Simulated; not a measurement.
Geometry relaxation, with input and output: P₂N₃ (charge −1)

P₂N₃, charge −1, multiplicity 3, computed with UKS PBE0-D4/def2-TZVPPD.

Figures and captions count atoms from 1; the log counts them from 0 in places.

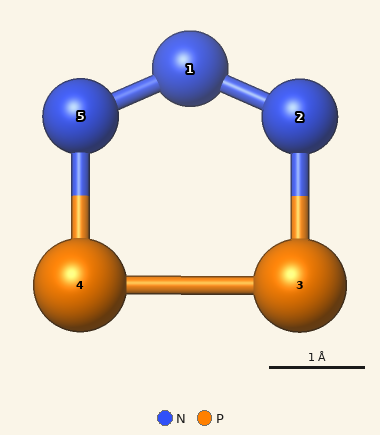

The starting structure (ball-and-stick view, seen on its broad side; atoms are numbered from 1 in the order of the input).

Input:
```yaml
crystal:
  periodic: [false, false, false]
  atoms:
    - { symbol: "N", position_ang: [-0.074048, -1.48109729, -0.20417857] }
    - { symbol: "N", position_ang: [1.10303154, -0.9904748, -0.26251851] }
    - { symbol: P, position_ang: [1.1945844, 0.74273803, 0.14703334] }
    - { symbol: P, position_ang: [-1.11294819, 0.85185658, 0.19293175] }
    - { symbol: "N", position_ang: [-1.20107975, -0.88159252, -0.21669801] }
magnetization:
  spin_polarized: true
  initial_magnetization: 2
total_charge: -1
basis:
  gaussian: { orbitals: def2-TZVPPD.json }
hamiltonian:
  xc: pbe0
  dispersion: d4
relax:
  f_tol: 0.002
  max_steps: 150
```

Run on 4 threads of Arm Neoverse N1, 98 GiB of memory available, shared host.

Launch command:
```bash
dft run input.yaml --threads 4 --pin off --max-ram 10240MiB --backend cpu --events-out ev --progress --plain --runs-dir out
```

Output:
```
The last accepted step is kept in [file] (removed where the run ends without a failure and the disk answers)
Engine: dft, aarch64-unknown-linux-gnu
Functional definition: PBE0
  parameter a = 0.25
  parameter kappa = 0.804
  parameter beta = 0.06672455060314922
  exchange = (1 - a)*pbe_x(kappa = kappa, mu = beta*pi^2/3) + a*exact_x
  correlation = pbe_c(beta = beta)
1217 factors; their error is unknown
mean field evaluation 1: about -23034.1401 eV, gradient 1.9e1 eV
mean field evaluation 2: about -23031.7913 eV, gradient 3.3e1 eV
mean field evaluation 4: about -23035.6011 eV, gradient 4.1e0 eV
mean field evaluation 8: about -23035.7146 eV, gradient 3.5e-1 eV
mean field evaluation 16: about -23035.7816 eV, gradient 1.9e-2 eV
mean field evaluation 32: about -23035.7816 eV, gradient 2.8e-5 eV
mean field -23035.78160611 eV, -846.5493598108 hartree, gradient 9.0e-6 eV, S^2 2.027372; 4 other end points of the search recorded, 0 dependent functions left out
the calculation of the forces begins
reference -23035.78163418 eV, -846.5493608427 hartree; 27, 25 occupied and 180, 182 virtual orbitals, 1217 factors
relax step   1: F+E_penalty+E_count = -23035.96565057 eV  Δ(F+E_penalty+E_count) = +0.000e0 eV  max|allowed force component| = 7.623e-1 eV/Å  Δτ_max = 0.0000 Å  (95 SCF iters, accepted)
these checks for a lower state are left out or cut short: starts, cluster_reference, orbital_swaps, neighbouring_geometries, increment
1217 factors; their error is unknown
mean field -23035.81799767 eV, -846.5506971760 hartree, gradient 2.1e-5 eV, S^2 2.027596; 0 other end points of the search recorded, 0 dependent functions left out
the calculation of the forces begins
reference -23035.81802576 eV, -846.5506982084 hartree; 27, 25 occupied and 180, 182 virtual orbitals, 1217 factors
relax step   2: F+E_penalty+E_count = -23036.00240461 eV  Δ(F+E_penalty+E_count) = -3.675e-2 eV  max|allowed force component| = 4.797e-1 eV/Å  Δτ_max = 0.0203 Å  (58 SCF iters, accepted)
these checks for a lower state are left out or cut short: starts, cluster_reference, orbital_swaps, neighbouring_geometries, increment
1217 factors; their error is unknown
mean field evaluation 64: about -23035.8335 eV, gradient 5.8e-5 eV
mean field -23035.83354226 eV, -846.5512684293 hartree, gradient 1.3e-5 eV, S^2 2.028247; 0 other end points of the search recorded, 0 dependent functions left out
the calculation of the forces begins
reference -23035.83357042 eV, -846.5512694642 hartree; 27, 25 occupied and 180, 182 virtual orbitals, 1217 factors
relax step   3: F+E_penalty+E_count = -23036.01824684 eV  Δ(F+E_penalty+E_count) = -1.584e-2 eV  max|allowed force component| = 2.087e-1 eV/Å  Δτ_max = 0.0181 Å  (55 SCF iters, accepted)
these checks for a lower state are left out or cut short: starts, cluster_reference, orbital_swaps, neighbouring_geometries, increment
1217 factors; their error is unknown
mean field -23035.83456524 eV, -846.5513060229 hartree, gradient 1.9e-5 eV, S^2 2.028461; 0 other end points of the search recorded, 0 dependent functions left out
the calculation of the forces begins
reference -23035.83459337 eV, -846.5513070569 hartree; 27, 25 occupied and 180, 182 virtual orbitals, 1217 factors
relax step   4: F+E_penalty+E_count = -23036.01925363 eV  Δ(F+E_penalty+E_count) = -1.007e-3 eV  max|allowed force component| = 1.965e-1 eV/Å  Δτ_max = 0.0028 Å  (56 SCF iters, accepted)
these checks for a lower state are left out or cut short: starts, cluster_reference, orbital_swaps, neighbouring_geometries, increment
1217 factors; their error is unknown
mean field -23035.83676154 eV, -846.5513867357 hartree, gradient 1.2e-5 eV, S^2 2.028832; 0 other end points of the search recorded, 0 dependent functions left out
the calculation of the forces begins
reference -23035.83678959 eV, -846.5513877665 hartree; 27, 25 occupied and 180, 182 virtual orbitals, 1217 factors
relax step   5: F+E_penalty+E_count = -23036.02142889 eV  Δ(F+E_penalty+E_count) = -2.175e-3 eV  max|allowed force component| = 8.272e-2 eV/Å  Δτ_max = 0.0086 Å  (57 SCF iters, accepted)
these checks for a lower state are left out or cut short: starts, cluster_reference, orbital_swaps, neighbouring_geometries, increment
1217 factors; their error is unknown
mean field -23035.82065321 eV, -846.5507947655 hartree, gradient 2.2e-5 eV, S^2 2.028731; 0 other end points of the search recorded, 0 dependent functions left out
the calculation of the forces begins
reference -23035.82068133 eV, -846.5507957986 hartree; 27, 25 occupied and 180, 182 virtual orbitals, 1217 factors
relax step   6: F+E_penalty+E_count = -23036.00535202 eV  Δ(F+E_penalty+E_count) = +1.608e-2 eV  max|allowed force component| = 5.080e-1 eV/Å  Δτ_max = 0.0332 Å  (52 SCF iters, rejected (line search))
these checks for a lower state are left out or cut short: starts, cluster_reference, orbital_swaps, neighbouring_geometries, increment
1217 factors; their error is unknown
mean field evaluation 96: about -23035.8370 eV, gradient 3.6e-3 eV
mean field -23035.83699734 eV, -846.5513954013 hartree, gradient 1.8e-5 eV, S^2 2.028914; 0 other end points of the search recorded, 0 dependent functions left out
the calculation of the forces begins
reference -23035.83702538 eV, -846.5513964317 hartree; 27, 25 occupied and 180, 182 virtual orbitals, 1217 factors
relax step   7: F+E_penalty+E_count = -23036.02169352 eV  Δ(F+E_penalty+E_count) = -2.646e-4 eV  max|allowed force component| = 2.924e-2 eV/Å  Δτ_max = 0.0047 Å  (57 SCF iters, accepted)
these checks for a lower state are left out or cut short: starts, cluster_reference, orbital_swaps, neighbouring_geometries, increment
1217 factors; their error is unknown
mean field -23035.83704019 eV, -846.5513969758 hartree, gradient 1.0e-5 eV, S^2 2.028838; 0 other end points of the search recorded, 0 dependent functions left out
the calculation of the forces begins
reference -23035.83706822 eV, -846.5513980061 hartree; 27, 25 occupied and 180, 182 virtual orbitals, 1217 factors
relax step   8: F+E_penalty+E_count = -23036.02173755 eV  Δ(F+E_penalty+E_count) = -4.403e-5 eV  max|allowed force component| = 1.155e-2 eV/Å  Δτ_max = 0.0011 Å  (62 SCF iters, accepted)
these checks for a lower state are left out or cut short: starts, cluster_reference, orbital_swaps, neighbouring_geometries, increment
1217 factors; their error is unknown
mean field -23035.83704349 eV, -846.5513970971 hartree, gradient 1.1e-5 eV, S^2 2.028876; 0 other end points of the search recorded, 0 dependent functions left out
the calculation of the forces begins
reference -23035.83707153 eV, -846.5513981275 hartree; 27, 25 occupied and 180, 182 virtual orbitals, 1217 factors
relax step   9: F+E_penalty+E_count = -23036.02173929 eV  Δ(F+E_penalty+E_count) = -1.734e-6 eV  max|allowed force component| = 6.824e-3 eV/Å  Δτ_max = 0.0004 Å  (47 SCF iters, accepted)
these checks for a lower state are left out or cut short: starts, cluster_reference, orbital_swaps, neighbouring_geometries, increment
1217 factors; their error is unknown
mean field -23035.83704628 eV, -846.5513971996 hartree, gradient 2.9e-5 eV, S^2 2.028863; 0 other end points of the search recorded, 0 dependent functions left out
the calculation of the forces begins
reference -23035.83707432 eV, -846.5513982300 hartree; 27, 25 occupied and 180, 182 virtual orbitals, 1217 factors
relax step  10: F+E_penalty+E_count = -23036.02174090 eV  Δ(F+E_penalty+E_count) = -1.608e-6 eV  max|allowed force component| = 2.164e-3 eV/Å  Δτ_max = 0.0003 Å  (43 SCF iters, accepted)
these checks for a lower state are left out or cut short: starts, cluster_reference, orbital_swaps, neighbouring_geometries, increment
1217 factors; their error is unknown
mean field evaluation 128: about -23035.7747 eV, gradient 2.1e-1 eV
mean field -23035.83704559 eV, -846.5513971743 hartree, gradient 2.4e-5 eV, S^2 2.028861; 0 other end points of the search recorded, 0 dependent functions left out
the calculation of the forces begins
reference -23035.83707363 eV, -846.5513982046 hartree; 27, 25 occupied and 180, 182 virtual orbitals, 1217 factors
relax step  11: F+E_penalty+E_count = -23036.02174110 eV  Δ(F+E_penalty+E_count) = -1.986e-7 eV  max|allowed force component| = 5.585e-4 eV/Å  Δτ_max = 0.0001 Å  (40 SCF iters, accepted)
1217 factors; their error is unknown
mean field evaluation 160: about -23035.8370 eV, gradient 6.9e-5 eV
```

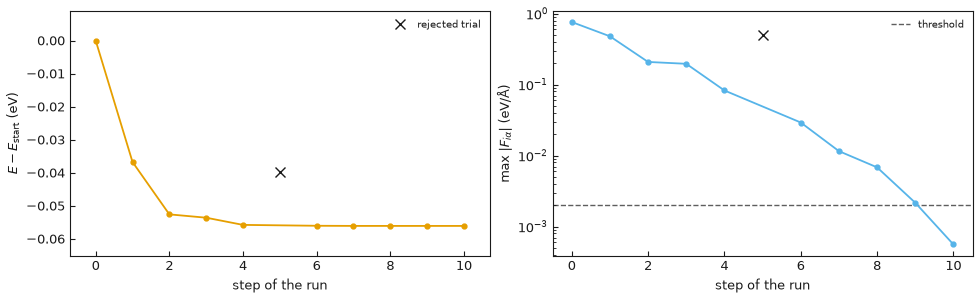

Progress of the relaxation, step by step (the first geometry is step 0 here and step 1 in the log).

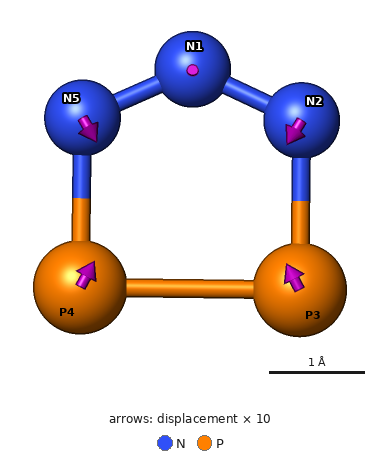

The starting structure with the displacements as pink arrows, magnified 10 times (ball-and-stick view, seen at a tilt). The two geometries are laid on each other by the best rigid fit. The energy falls by 0.056 eV in 10 geometry steps. Largest force component: 0.76 eV/Å at the start, 0.00056 eV/Å at the end. The line search rejected the trial step at point 5 (counted from 0) and went back. The largest moves after the best rigid fit, 0.032 Å, are those of P3 and P4. By element the largest moves are P 0.032 Å, N 0.031 Å. Among the contacts that change: N2–P3 1.783 → 1.729 Å, P3–P4 2.311 → 2.281 Å. Among the angles that change: N2–N1–N5 129.3° → 126.6°. (Atoms are counted from 1 in the order of the input.)

```
mean field -23035.83704559 eV, -846.5513971743 hartree, gradient 2.4e-5 eV, S^2 2.028861; 7 other end points of the search recorded, 0 dependent functions left out
the calculation of the forces begins
reference -23035.83707363 eV, -846.5513982046 hartree; 27, 25 occupied and 180, 182 virtual orbitals, 1217 factors
Total energy: -23036.02176913 eV, -846.5581856393 hartree
Atom 0 at    -0.073844    -1.479145    -0.195050 Å, force     0.000559     0.000352    -0.000080 eV/Å
Atom 1 at     1.088514    -0.962904    -0.261608 Å, force     0.000287    -0.000109     0.000071 eV/Å
Atom 2 at     1.178471     0.715790     0.142198 Å, force    -0.000121    -0.000513    -0.000099 eV/Å
Atom 3 at    -1.099469     0.823307     0.187492 Å, force    -0.000295     0.000034    -0.000026 eV/Å
Atom 4 at    -1.184133    -0.855618    -0.216462 Å, force    -0.000429     0.000236     0.000134 eV/Å
Dipole moment:     0.007805     0.165937    -0.001798 e Å
```

Trajectory as extended XYZ (Å, eV, eV/Å), 11 frames, from step=1 to step=11:
```
5
Properties=species:S:1:pos:R:3:forces:R:3 step=1 energy=-23035.96565
N    -0.0740   -1.4811   -0.2042    0.0123   0.3095   0.0108
N     1.1030   -0.9905   -0.2625   -0.5183   0.6095   0.1751
P     1.1946    0.7427    0.1470   -0.5274  -0.7128  -0.1594
P    -1.1129    0.8519    0.1929    0.4534  -0.7623  -0.1795
N    -1.2011   -0.8816   -0.2167    0.5800   0.5562   0.1531
5
Properties=species:S:1:pos:R:3:forces:R:3 step=2 energy=-23036.00240
N    -0.0739   -1.4768   -0.2015    0.0091   0.1875   0.0283
N     1.0953   -0.9832   -0.2620   -0.2279   0.3917   0.0966
P     1.1763    0.7348    0.1458   -0.1518  -0.4683  -0.1035
P    -1.0954    0.8420    0.1909    0.1020  -0.4797  -0.1083
N    -1.1928   -0.8753   -0.2165    0.2687   0.3688   0.0869
5
Properties=species:S:1:pos:R:3:forces:R:3 step=3 energy=-23036.01825
N    -0.0731   -1.4654   -0.1928   -0.0125  -0.2087  -0.0297
N     1.0896   -0.9719   -0.2638    0.0146   0.1162   0.0253
P     1.1695    0.7182    0.1434    0.0837  -0.0141  -0.0120
P    -1.0904    0.8250    0.1884   -0.0831  -0.0101  -0.0095
N    -1.1861   -0.8644   -0.2186   -0.0027   0.1167   0.0258
5
Properties=species:S:1:pos:R:3:forces:R:3 step=4 energy=-23036.01925
N    -0.0733   -1.4671   -0.1950   -0.0078  -0.1965   0.0095
N     1.0898   -0.9708   -0.2623    0.0020   0.1078  -0.0013
P     1.1721    0.7179    0.1429    0.0458  -0.0128  -0.0045
P    -1.0928    0.8248    0.1879   -0.0479  -0.0066  -0.0023
N    -1.1862   -0.8634   -0.2170    0.0080   0.1080  -0.0014
5
Properties=species:S:1:pos:R:3:forces:R:3 step=5 energy=-23036.02143
N    -0.0737   -1.4757   -0.1960   -0.0050  -0.0827   0.0218
N     1.0886   -0.9652   -0.2612    0.0261   0.0531  -0.0109
P     1.1792    0.7163    0.1423   -0.0360  -0.0106   0.0003
P    -1.1002    0.8239    0.1875    0.0352  -0.0135  -0.0008
N    -1.1844   -0.8579   -0.2160   -0.0202   0.0536  -0.0103
5
Properties=species:S:1:pos:R:3:forces:R:3 step=6 energy=-23036.00535 accepted=F
N    -0.0732   -1.4771   -0.1628    0.0013   0.0663  -0.5080
N     1.0839   -0.9614   -0.2822    0.1751   0.0347   0.3549
P     1.1785    0.7134    0.1467   -0.0169  -0.0769  -0.1036
P    -1.0996    0.8208    0.1927    0.0063  -0.0757  -0.1044
N    -1.1800   -0.8542   -0.2378   -0.1659   0.0516   0.3611
5
Properties=species:S:1:pos:R:3:forces:R:3 step=7 energy=-23036.02169
N    -0.0739   -1.4800   -0.1943    0.0039   0.0259  -0.0132
N     1.0889   -0.9621   -0.2620   -0.0292  -0.0181   0.0076
P     1.1789    0.7155    0.1422    0.0007   0.0042  -0.0008
P    -1.0998    0.8229    0.1875   -0.0021   0.0081  -0.0001
N    -1.1845   -0.8548   -0.2168    0.0267  -0.0201   0.0064
5
Properties=species:S:1:pos:R:3:forces:R:3 step=8 energy=-23036.02174
N    -0.0738   -1.4793   -0.1951   -0.0028   0.0023   0.0009
N     1.0883   -0.9630   -0.2616    0.0116   0.0018  -0.0001
P     1.1783    0.7158    0.1422    0.0021  -0.0015  -0.0003
P    -1.0994    0.8235    0.1875   -0.0006  -0.0045  -0.0008
N    -1.1839   -0.8556   -0.2164   -0.0103   0.0018   0.0003
5
Properties=species:S:1:pos:R:3:forces:R:3 step=9 energy=-23036.02174
N    -0.0739   -1.4789   -0.1950    0.0030  -0.0068   0.0008
N     1.0885   -0.9629   -0.2616   -0.0022  -0.0003  -0.0012
P     1.1785    0.7158    0.1422   -0.0007   0.0013   0.0005
P    -1.0994    0.8231    0.1874   -0.0011   0.0063   0.0015
N    -1.1842   -0.8556   -0.2164    0.0010  -0.0005  -0.0016
5
Properties=species:S:1:pos:R:3:forces:R:3 step=10 energy=-23036.02174
N    -0.0738   -1.4791   -0.1950   -0.0014   0.0007  -0.0002
N     1.0886   -0.9630   -0.2616   -0.0018   0.0008   0.0004
P     1.1784    0.7158    0.1422    0.0001   0.0001  -0.0001
P    -1.0995    0.8234    0.1875    0.0009  -0.0018  -0.0004
N    -1.1842   -0.8556   -0.2165    0.0022   0.0001   0.0003
5
Properties=species:S:1:pos:R:3:forces:R:3 step=11 energy=-23036.02174
N    -0.0738   -1.4791   -0.1951    0.0006   0.0004  -0.0001
N     1.0885   -0.9629   -0.2616    0.0003  -0.0001   0.0001
P     1.1785    0.7158    0.1422   -0.0001  -0.0005  -0.0001
P    -1.0995    0.8233    0.1875   -0.0003   0.0000   0.0000
N    -1.1841   -0.8556   -0.2165   -0.0004   0.0002   0.0001
```

Results in brief:

| quantity | value |
| --- | --- |
| outcome | converged |
| total energy | −23036.0218 eV |
| mean-field energy | −23035.8371 eV |
| ⟨S²⟩ | 2.029 |
| SCF solution under orbital rotations | stable |
| largest force (length of the vector) at the end | 0.001 eV/Å |
| wall time | 2 min (CPU time 7.9 min) |
| peak memory | 0.69 GiB |
